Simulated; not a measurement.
## Run report: GeH4Cl2O2, molecular dynamics (part 1 of 5)

System: GeH4Cl2O2.
Method: RKS B3LYP/def2-SVP.

It belongs to a series of runs on one base structure; here: dynamics from the highest image of the converged band. Figures and captions count atoms from 1; the log counts them from 0 in places.

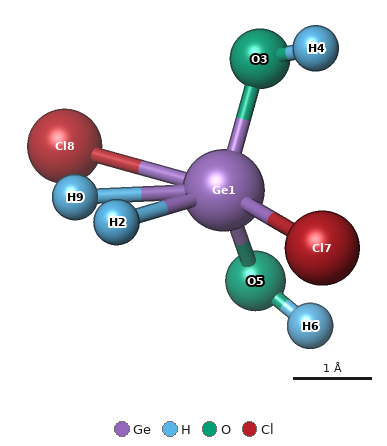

*The starting structure (ball-and-stick view, seen at a tilt; atoms are numbered from 1 in the order of the input). Sticks mark near contacts.*

Key numbers:

```json
{"quantity": "outcome", "value": "finished"}
{"quantity": "mean temperature over the second half", "value": "1693 K"}
{"quantity": "trajectory", "value": "200 steps, 100 fs"}
{"quantity": "ensemble", "value": "nve"}
{"quantity": "temperature in the input", "value": "100.0 K"}
{"quantity": "time step", "value": "0.5 fs"}
{"quantity": "potential energy (last step)", "value": "−85708.9006 eV"}
{"quantity": "mean-field energy (last step)", "value": "−85708.9006 eV"}
{"quantity": "largest force (length of the vector) (last step)", "value": "2.512 eV/Å"}
{"quantity": "hardware", "value": "4 threads of AMD EPYC (Zen 3), 24 GiB of memory available, shared host"}
{"quantity": "wall time", "value": "5.4 min (CPU time 20 min)"}
{"quantity": "peak memory", "value": "0.32 GiB"}
```

Remarks:

So short a trajectory is not equilibrated.

Input file:
```yaml
crystal:
  periodic: [false, false, false]
  atoms:
    - { symbol: Ge, position_ang: [0.181918, 0.287906, 0.036562] }
    - { symbol: H, position_ang: [0.147947, -0.163326, 1.745173] }
    - { symbol: O, position_ang: [1.639099, -0.150695, -0.851744] }
    - { symbol: H, position_ang: [1.486009, -0.994845, -1.307081] }
    - { symbol: O, position_ang: [-0.948789, 1.545311, -0.458871] }
    - { symbol: H, position_ang: [-1.747694, 1.124349, -0.816551] }
    - { symbol: Cl, position_ang: [-1.064697, -1.531479, -0.314895] }
    - { symbol: Cl, position_ang: [1.471055, 1.966018, 1.287163] }
    - { symbol: H, position_ang: [0.682251, 0.621163, 1.881242] }
basis:
  gaussian: { orbitals: def2-SVP }
hamiltonian:
  xc: b3lyp
md:
  timestep: 0.5
  n_steps: 200
  ensemble: nve
  temperature: 100.0
  initial_velocities: maxwell_boltzmann
  seed: 11484
```

Launch command:
```bash
dft run input.yaml --threads 4 --pin off --max-ram 5120MiB --backend cpu --events-out ev --progress --plain --runs-dir out
```

The program's output:
```
Engine: dft, x86_64-unknown-linux-gnu
Functional definition: B3LYP
  parameter a0 = 0.2
  parameter ax = 0.72
  parameter ac = 0.81
  exchange = (1 - a0 - ax)*slater_x + ax*b88_x + a0*exact_x
  correlation = (1 - ac)*vwn_rpa_c + ac*lyp_c
1177 factors; integrals over basis functions are off by at most 3.2e-4 eV
mean field evaluation 1: about -85698.2213 eV, gradient 7.3e1 eV
mean field evaluation 2: about -85664.2287 eV, gradient 1.5e2 eV
mean field evaluation 4: about -85707.2481 eV, gradient 5.9e0 eV
mean field evaluation 8: about -85707.3432 eV, gradient 4.1e-1 eV
mean field evaluation 16: about -85707.3436 eV, gradient 3.6e-5 eV
mean field -85707.34356525 eV, -3149.6867814991 hartree, gradient 3.7e-5 eV, S^2 0.000000; 0 other end points of the search recorded, 0 dependent functions left out
the calculation of the forces begins
reference -85707.34379646 eV, -3149.6867899956 hartree; 43, 43 occupied and 73, 73 virtual orbitals, 1177 factors
md step     0: t =     0.00 fs  T =   100.0 K  F+E_penalty+E_count = -85707.34356525 eV  E_kin = 0.090482 eV  conserved = -85707.25308326 eV  (29 SCF iters)
these checks for a lower state are left out or cut short: starts, cluster_reference, orbital_swaps, neighbouring_geometries, increment
1177 factors; integrals over basis functions are off by at most 3.2e-4 eV
mean field -85707.34319348 eV, -3149.6867678366 hartree, gradient 1.8e-5 eV, S^2 0.000000; 0 other end points of the search recorded, 0 dependent functions left out
the calculation of the forces begins
reference -85707.34342463 eV, -3149.6867763314 hartree; 43, 43 occupied and 73, 73 virtual orbitals, 1177 factors
md step     1: t =     0.50 fs  T =    99.6 K  F+E_penalty+E_count = -85707.34319348 eV  E_kin = 0.090112 eV  conserved = -85707.25308109 eV  (26 SCF iters)
[... from here on the SCF iterations and repeated set-up lines of each step are left out, up to the last step ...]
md step     2: t =     1.00 fs  T =    98.4 K  F+E_penalty+E_count = -85707.34212721 eV  E_kin = 0.089051 eV  conserved = -85707.25307595 eV  (26 SCF iters)
md step     3: t =     1.50 fs  T =    96.6 K  F+E_penalty+E_count = -85707.34044685 eV  E_kin = 0.087378 eV  conserved = -85707.25306851 eV  (26 SCF iters)
md step     4: t =     2.00 fs  T =    94.2 K  F+E_penalty+E_count = -85707.33826735 eV  E_kin = 0.085207 eV  conserved = -85707.25306023 eV  (25 SCF iters)
md step     5: t =     2.50 fs  T =    91.4 K  F+E_penalty+E_count = -85707.33572170 eV  E_kin = 0.082670 eV  conserved = -85707.25305170 eV  (26 SCF iters)
md step     6: t =     3.00 fs  T =    88.3 K  F+E_penalty+E_count = -85707.33294822 eV  E_kin = 0.079905 eV  conserved = -85707.25304364 eV  (26 SCF iters)
md step     7: t =     3.50 fs  T =    85.1 K  F+E_penalty+E_count = -85707.33007881 eV  E_kin = 0.077042 eV  conserved = -85707.25303663 eV  (26 SCF iters)
md step     8: t =     4.00 fs  T =    82.0 K  F+E_penalty+E_count = -85707.32722892 eV  E_kin = 0.074198 eV  conserved = -85707.25303121 eV  (27 SCF iters)
md step     9: t =     4.50 fs  T =    79.0 K  F+E_penalty+E_count = -85707.32448897 eV  E_kin = 0.071461 eV  conserved = -85707.25302775 eV  (26 SCF iters)
md step    10: t =     5.00 fs  T =    76.1 K  F+E_penalty+E_count = -85707.32191775 eV  E_kin = 0.068891 eV  conserved = -85707.25302643 eV  (26 SCF iters)
md step    11: t =     5.50 fs  T =    73.5 K  F+E_penalty+E_count = -85707.31953938 eV  E_kin = 0.066512 eV  conserved = -85707.25302707 eV  (26 SCF iters)
md step    12: t =     6.00 fs  T =    71.1 K  F+E_penalty+E_count = -85707.31734597 eV  E_kin = 0.064317 eV  conserved = -85707.25302902 eV  (27 SCF iters)
md step    13: t =     6.50 fs  T =    68.8 K  F+E_penalty+E_count = -85707.31530694 eV  E_kin = 0.062276 eV  conserved = -85707.25303138 eV  (26 SCF iters)
md step    14: t =     7.00 fs  T =    66.7 K  F+E_penalty+E_count = -85707.31338389 eV  E_kin = 0.060351 eV  conserved = -85707.25303303 eV  (26 SCF iters)
md step    15: t =     7.50 fs  T =    64.7 K  F+E_penalty+E_count = -85707.31154819 eV  E_kin = 0.058515 eV  conserved = -85707.25303271 eV  (27 SCF iters)
md step    16: t =     8.00 fs  T =    62.7 K  F+E_penalty+E_count = -85707.30979806 eV  E_kin = 0.056768 eV  conserved = -85707.25303035 eV  (27 SCF iters)
md step    17: t =     8.50 fs  T =    60.9 K  F+E_penalty+E_count = -85707.30816686 eV  E_kin = 0.055141 eV  conserved = -85707.25302573 eV  (27 SCF iters)
md step    18: t =     9.00 fs  T =    59.4 K  F+E_penalty+E_count = -85707.30672382 eV  E_kin = 0.053704 eV  conserved = -85707.25301955 eV  (27 SCF iters)
md step    19: t =     9.50 fs  T =    58.1 K  F+E_penalty+E_count = -85707.30556336 eV  E_kin = 0.052550 eV  conserved = -85707.25301297 eV  (27 SCF iters)
md step    20: t =    10.00 fs  T =    57.2 K  F+E_penalty+E_count = -85707.30478697 eV  E_kin = 0.051780 eV  conserved = -85707.25300728 eV  (26 SCF iters)
md step    21: t =    10.50 fs  T =    56.9 K  F+E_penalty+E_count = -85707.30448316 eV  E_kin = 0.051480 eV  conserved = -85707.25300353 eV  (30 SCF iters)
md step    22: t =    11.00 fs  T =    57.1 K  F+E_penalty+E_count = -85707.30471083 eV  E_kin = 0.051709 eV  conserved = -85707.25300182 eV  (26 SCF iters)
md step    23: t =    11.50 fs  T =    58.0 K  F+E_penalty+E_count = -85707.30549246 eV  E_kin = 0.052489 eV  conserved = -85707.25300298 eV  (26 SCF iters)
md step    24: t =    12.00 fs  T =    59.5 K  F+E_penalty+E_count = -85707.30681173 eV  E_kin = 0.053806 eV  conserved = -85707.25300623 eV  (26 SCF iters)
md step    25: t =    12.50 fs  T =    61.5 K  F+E_penalty+E_count = -85707.30862103 eV  E_kin = 0.055610 eV  conserved = -85707.25301110 eV  (26 SCF iters)
md step    26: t =    13.00 fs  T =    63.9 K  F+E_penalty+E_count = -85707.31084907 eV  E_kin = 0.057832 eV  conserved = -85707.25301715 eV  (25 SCF iters)
md step    27: t =    13.50 fs  T =    66.7 K  F+E_penalty+E_count = -85707.31340877 eV  E_kin = 0.060385 eV  conserved = -85707.25302401 eV  (26 SCF iters)
md step    28: t =    14.00 fs  T =    69.8 K  F+E_penalty+E_count = -85707.31620527 eV  E_kin = 0.063174 eV  conserved = -85707.25303088 eV  (27 SCF iters)
md step    29: t =    14.50 fs  T =    73.1 K  F+E_penalty+E_count = -85707.31914824 eV  E_kin = 0.066112 eV  conserved = -85707.25303660 eV  (27 SCF iters)
md step    30: t =    15.00 fs  T =    76.4 K  F+E_penalty+E_count = -85707.32217139 eV  E_kin = 0.069133 eV  conserved = -85707.25303877 eV  (27 SCF iters)
md step    31: t =    15.50 fs  T =    79.8 K  F+E_penalty+E_count = -85707.32526408 eV  E_kin = 0.072228 eV  conserved = -85707.25303595 eV  (27 SCF iters)
md step    32: t =    16.00 fs  T =    83.4 K  F+E_penalty+E_count = -85707.32850350 eV  E_kin = 0.075478 eV  conserved = -85707.25302573 eV  (27 SCF iters)
md step    33: t =    16.50 fs  T =    87.4 K  F+E_penalty+E_count = -85707.33208409 eV  E_kin = 0.079076 eV  conserved = -85707.25300771 eV  (27 SCF iters)
md step    34: t =    17.00 fs  T =    92.1 K  F+E_penalty+E_count = -85707.33631975 eV  E_kin = 0.083336 eV  conserved = -85707.25298405 eV  (27 SCF iters)
md step    35: t =    17.50 fs  T =    98.0 K  F+E_penalty+E_count = -85707.34160646 eV  E_kin = 0.088647 eV  conserved = -85707.25295957 eV  (27 SCF iters)
md step    36: t =    18.00 fs  T =   105.4 K  F+E_penalty+E_count = -85707.34834424 eV  E_kin = 0.095404 eV  conserved = -85707.25294049 eV  (27 SCF iters)
md step    37: t =    18.50 fs  T =   114.8 K  F+E_penalty+E_count = -85707.35683958 eV  E_kin = 0.103907 eV  conserved = -85707.25293266 eV  (27 SCF iters)
md step    38: t =    19.00 fs  T =   126.3 K  F+E_penalty+E_count = -85707.36722508 eV  E_kin = 0.114288 eV  conserved = -85707.25293692 eV  (27 SCF iters)
md step    39: t =    19.50 fs  T =   139.8 K  F+E_penalty+E_count = -85707.37944321 eV  E_kin = 0.126494 eV  conserved = -85707.25294966 eV  (27 SCF iters)
md step    40: t =    20.00 fs  T =   155.1 K  F+E_penalty+E_count = -85707.39330551 eV  E_kin = 0.140342 eV  conserved = -85707.25296352 eV  (27 SCF iters)
md step    41: t =    20.50 fs  T =   172.0 K  F+E_penalty+E_count = -85707.40860973 eV  E_kin = 0.155640 eV  conserved = -85707.25297020 eV  (27 SCF iters)
md step    42: t =    21.00 fs  T =   190.4 K  F+E_penalty+E_count = -85707.42526583 eV  E_kin = 0.172301 eV  conserved = -85707.25296489 eV  (27 SCF iters)
md step    43: t =    21.50 fs  T =   210.5 K  F+E_penalty+E_count = -85707.44337226 eV  E_kin = 0.190424 eV  conserved = -85707.25294820 eV  (29 SCF iters)
md step    44: t =    22.00 fs  T =   232.4 K  F+E_penalty+E_count = -85707.46320787 eV  E_kin = 0.210281 eV  conserved = -85707.25292652 eV  (30 SCF iters)
md step    45: t =    22.50 fs  T =   256.7 K  F+E_penalty+E_count = -85707.48513414 eV  E_kin = 0.232224 eV  conserved = -85707.25291017 eV  (28 SCF iters)
md step    46: t =    23.00 fs  T =   283.5 K  F+E_penalty+E_count = -85707.50943652 eV  E_kin = 0.256526 eV  conserved = -85707.25291040 eV  (28 SCF iters)
md step    47: t =    23.50 fs  T =   313.0 K  F+E_penalty+E_count = -85707.53615662 eV  E_kin = 0.283222 eV  conserved = -85707.25293457 eV  (28 SCF iters)
md step    48: t =    24.00 fs  T =   344.8 K  F+E_penalty+E_count = -85707.56498497 eV  E_kin = 0.312003 eV  conserved = -85707.25298197 eV  (28 SCF iters)
md step    49: t =    24.50 fs  T =   378.2 K  F+E_penalty+E_count = -85707.59528082 eV  E_kin = 0.342240 eV  conserved = -85707.25304054 eV  (28 SCF iters)
md step    50: t =    25.00 fs  T =   412.4 K  F+E_penalty+E_count = -85707.62625985 eV  E_kin = 0.373171 eV  conserved = -85707.25308924 eV  (28 SCF iters)
md step    51: t =    25.50 fs  T =   446.7 K  F+E_penalty+E_count = -85707.65731351 eV  E_kin = 0.404207 eV  conserved = -85707.25310662 eV  (28 SCF iters)
md step    52: t =    26.00 fs  T =   481.0 K  F+E_penalty+E_count = -85707.68831789 eV  E_kin = 0.435232 eV  conserved = -85707.25308540 eV  (28 SCF iters)
md step    53: t =    26.50 fs  T =   515.8 K  F+E_penalty+E_count = -85707.71971228 eV  E_kin = 0.466668 eV  conserved = -85707.25304410 eV  (28 SCF iters)
md step    54: t =    27.00 fs  T =   551.7 K  F+E_penalty+E_count = -85707.75219628 eV  E_kin = 0.499176 eV  conserved = -85707.25301989 eV  (28 SCF iters)
md step    55: t =    27.50 fs  T =   589.2 K  F+E_penalty+E_count = -85707.78616068 eV  E_kin = 0.533117 eV  conserved = -85707.25304348 eV  (28 SCF iters)
md step    56: t =    28.00 fs  T =   627.9 K  F+E_penalty+E_count = -85707.82123837 eV  E_kin = 0.568126 eV  conserved = -85707.25311216 eV  (29 SCF iters)
md step    57: t =    28.50 fs  T =   666.6 K  F+E_penalty+E_count = -85707.85635492 eV  E_kin = 0.603165 eV  conserved = -85707.25318984 eV  (29 SCF iters)
md step    58: t =    29.00 fs  T =   704.1 K  F+E_penalty+E_count = -85707.89027778 eV  E_kin = 0.637044 eV  conserved = -85707.25323412 eV  (29 SCF iters)
md step    59: t =    29.50 fs  T =   739.4 K  F+E_penalty+E_count = -85707.92226974 eV  E_kin = 0.669044 eV  conserved = -85707.25322526 eV  (29 SCF iters)
md step    60: t =    30.00 fs  T =   772.8 K  F+E_penalty+E_count = -85707.95240810 eV  E_kin = 0.699233 eV  conserved = -85707.25317472 eV  (29 SCF iters)
md step    61: t =    30.50 fs  T =   804.9 K  F+E_penalty+E_count = -85707.98141923 eV  E_kin = 0.728304 eV  conserved = -85707.25311491 eV  (29 SCF iters)
md step    62: t =    31.00 fs  T =   836.7 K  F+E_penalty+E_count = -85708.01018573 eV  E_kin = 0.757107 eV  conserved = -85707.25307923 eV  (29 SCF iters)
md step    63: t =    31.50 fs  T =   868.8 K  F+E_penalty+E_count = -85708.03922291 eV  E_kin = 0.786135 eV  conserved = -85707.25308755 eV  (29 SCF iters)
md step    64: t =    32.00 fs  T =   901.0 K  F+E_penalty+E_count = -85708.06837420 eV  E_kin = 0.815238 eV  conserved = -85707.25313624 eV  (29 SCF iters)
md step    65: t =    32.50 fs  T =   932.4 K  F+E_penalty+E_count = -85708.09686921 eV  E_kin = 0.843670 eV  conserved = -85707.25319892 eV  (29 SCF iters)
md step    66: t =    33.00 fs  T =   962.1 K  F+E_penalty+E_count = -85708.12373526 eV  E_kin = 0.870498 eV  conserved = -85707.25323732 eV  (30 SCF iters)
md step    67: t =    33.50 fs  T =   989.3 K  F+E_penalty+E_count = -85708.14838954 eV  E_kin = 0.895168 eV  conserved = -85707.25322143 eV  (29 SCF iters)
md step    68: t =    34.00 fs  T =  1014.5 K  F+E_penalty+E_count = -85708.17108317 eV  E_kin = 0.917930 eV  conserved = -85707.25315282 eV  (29 SCF iters)
md step    69: t =    34.50 fs  T =  1038.6 K  F+E_penalty+E_count = -85708.19284860 eV  E_kin = 0.939775 eV  conserved = -85707.25307394 eV  (29 SCF iters)
md step    70: t =    35.00 fs  T =  1063.0 K  F+E_penalty+E_count = -85708.21485901 eV  E_kin = 0.961820 eV  conserved = -85707.25303925 eV  (29 SCF iters)
md step    71: t =    35.50 fs  T =  1088.1 K  F+E_penalty+E_count = -85708.23760908 eV  E_kin = 0.984535 eV  conserved = -85707.25307414 eV  (29 SCF iters)
md step    72: t =    36.00 fs  T =  1113.4 K  F+E_penalty+E_count = -85708.26055341 eV  E_kin = 1.007405 eV  conserved = -85707.25314849 eV  (29 SCF iters)
md step    73: t =    36.50 fs  T =  1137.6 K  F+E_penalty+E_count = -85708.28253136 eV  E_kin = 1.029323 eV  conserved = -85707.25320830 eV  (29 SCF iters)
md step    74: t =    37.00 fs  T =  1159.8 K  F+E_penalty+E_count = -85708.30260366 eV  E_kin = 1.049392 eV  conserved = -85707.25321199 eV  (29 SCF iters)
md step    75: t =    37.50 fs  T =  1179.8 K  F+E_penalty+E_count = -85708.32067376 eV  E_kin = 1.067512 eV  conserved = -85707.25316148 eV  (29 SCF iters)
md step    76: t =    38.00 fs  T =  1198.5 K  F+E_penalty+E_count = -85708.33748702 eV  E_kin = 1.084397 eV  conserved = -85707.25309003 eV  (29 SCF iters)
md step    77: t =    38.50 fs  T =  1216.9 K  F+E_penalty+E_count = -85708.35413037 eV  E_kin = 1.101092 eV  conserved = -85707.25303838 eV  (29 SCF iters)
md step    78: t =    39.00 fs  T =  1236.0 K  F+E_penalty+E_count = -85708.37139945 eV  E_kin = 1.118367 eV  conserved = -85707.25303277 eV  (29 SCF iters)
md step    79: t =    39.50 fs  T =  1255.8 K  F+E_penalty+E_count = -85708.38937756 eV  E_kin = 1.136302 eV  conserved = -85707.25307543 eV  (29 SCF iters)
md step    80: t =    40.00 fs  T =  1275.7 K  F+E_penalty+E_count = -85708.40739923 eV  E_kin = 1.154256 eV  conserved = -85707.25314314 eV  (29 SCF iters)
md step    81: t =    40.50 fs  T =  1294.4 K  F+E_penalty+E_count = -85708.42441741 eV  E_kin = 1.171221 eV  conserved = -85707.25319634 eV  (29 SCF iters)
md step    82: t =    41.00 fs  T =  1311.2 K  F+E_penalty+E_count = -85708.43962368 eV  E_kin = 1.186425 eV  conserved = -85707.25319854 eV  (29 SCF iters)
md step    83: t =    41.50 fs  T =  1326.1 K  F+E_penalty+E_count = -85708.45299874 eV  E_kin = 1.199857 eV  conserved = -85707.25314187 eV  (28 SCF iters)
md step    84: t =    42.00 fs  T =  1339.9 K  F+E_penalty+E_count = -85708.46540520 eV  E_kin = 1.212342 eV  conserved = -85707.25306297 eV  (29 SCF iters)
md step    85: t =    42.50 fs  T =  1353.9 K  F+E_penalty+E_count = -85708.47803480 eV  E_kin = 1.225016 eV  conserved = -85707.25301929 eV  (29 SCF iters)
md step    86: t =    43.00 fs  T =  1368.8 K  F+E_penalty+E_count = -85708.49154021 eV  E_kin = 1.238495 eV  conserved = -85707.25304548 eV  (29 SCF iters)
md step    87: t =    43.50 fs  T =  1384.1 K  F+E_penalty+E_count = -85708.50551907 eV  E_kin = 1.252397 eV  conserved = -85707.25312191 eV  (30 SCF iters)
md step    88: t =    44.00 fs  T =  1398.7 K  F+E_penalty+E_count = -85708.51879807 eV  E_kin = 1.265603 eV  conserved = -85707.25319501 eV  (33 SCF iters)
md step    89: t =    44.50 fs  T =  1411.4 K  F+E_penalty+E_count = -85708.53026499 eV  E_kin = 1.277049 eV  conserved = -85707.25321584 eV  (33 SCF iters)
md step    90: t =    45.00 fs  T =  1421.7 K  F+E_penalty+E_count = -85708.53959839 eV  E_kin = 1.286421 eV  conserved = -85707.25317703 eV  (33 SCF iters)
md step    91: t =    45.50 fs  T =  1430.4 K  F+E_penalty+E_count = -85708.54739288 eV  E_kin = 1.294284 eV  conserved = -85707.25310857 eV  (32 SCF iters)
md step    92: t =    46.00 fs  T =  1438.6 K  F+E_penalty+E_count = -85708.55470879 eV  E_kin = 1.301655 eV  conserved = -85707.25305404 eV  (33 SCF iters)
md step    93: t =    46.50 fs  T =  1447.1 K  F+E_penalty+E_count = -85708.56240397 eV  E_kin = 1.309359 eV  conserved = -85707.25304458 eV  (32 SCF iters)
md step    94: t =    47.00 fs  T =  1456.1 K  F+E_penalty+E_count = -85708.57063878 eV  E_kin = 1.317552 eV  conserved = -85707.25308632 eV  (32 SCF iters)
md step    95: t =    47.50 fs  T =  1465.1 K  F+E_penalty+E_count = -85708.57877514 eV  E_kin = 1.325618 eV  conserved = -85707.25315753 eV  (33 SCF iters)
md step    96: t =    48.00 fs  T =  1472.7 K  F+E_penalty+E_count = -85708.58570799 eV  E_kin = 1.332488 eV  conserved = -85707.25322045 eV  (33 SCF iters)
md step    97: t =    48.50 fs  T =  1477.9 K  F+E_penalty+E_count = -85708.59047428 eV  E_kin = 1.337238 eV  conserved = -85707.25323579 eV  (32 SCF iters)
md step    98: t =    49.00 fs  T =  1480.6 K  F+E_penalty+E_count = -85708.59285084 eV  E_kin = 1.339661 eV  conserved = -85707.25318953 eV  (32 SCF iters)
md step    99: t =    49.50 fs  T =  1481.4 K  F+E_penalty+E_count = -85708.59354795 eV  E_kin = 1.340437 eV  conserved = -85707.25311084 eV  (32 SCF iters)
md step   100: t =    50.00 fs  T =  1481.7 K  F+E_penalty+E_count = -85708.59376304 eV  E_kin = 1.340707 eV  conserved = -85707.25305630 eV  (32 SCF iters)
md step   101: t =    50.50 fs  T =  1482.3 K  F+E_penalty+E_count = -85708.59432029 eV  E_kin = 1.341251 eV  conserved = -85707.25306960 eV  (33 SCF iters)
md step   102: t =    51.00 fs  T =  1483.0 K  F+E_penalty+E_count = -85708.59503003 eV  E_kin = 1.341888 eV  conserved = -85707.25314174 eV  (32 SCF iters)
md step   103: t =    51.50 fs  T =  1482.7 K  F+E_penalty+E_count = -85708.59482116 eV  E_kin = 1.341602 eV  conserved = -85707.25321954 eV  (33 SCF iters)
md step   104: t =    52.00 fs  T =  1480.2 K  F+E_penalty+E_count = -85708.59253429 eV  E_kin = 1.339284 eV  conserved = -85707.25325012 eV  (32 SCF iters)
md step   105: t =    52.50 fs  T =  1474.9 K  F+E_penalty+E_count = -85708.58772663 eV  E_kin = 1.334510 eV  conserved = -85707.25321671 eV  (32 SCF iters)
md step   106: t =    53.00 fs  T =  1467.5 K  F+E_penalty+E_count = -85708.58093124 eV  E_kin = 1.327787 eV  conserved = -85707.25314377 eV  (29 SCF iters)
md step   107: t =    53.50 fs  T =  1459.1 K  F+E_penalty+E_count = -85708.57329400 eV  E_kin = 1.320219 eV  conserved = -85707.25307455 eV  (32 SCF iters)
md step   108: t =    54.00 fs  T =  1451.0 K  F+E_penalty+E_count = -85708.56591036 eV  E_kin = 1.312866 eV  conserved = -85707.25304451 eV  (32 SCF iters)
```
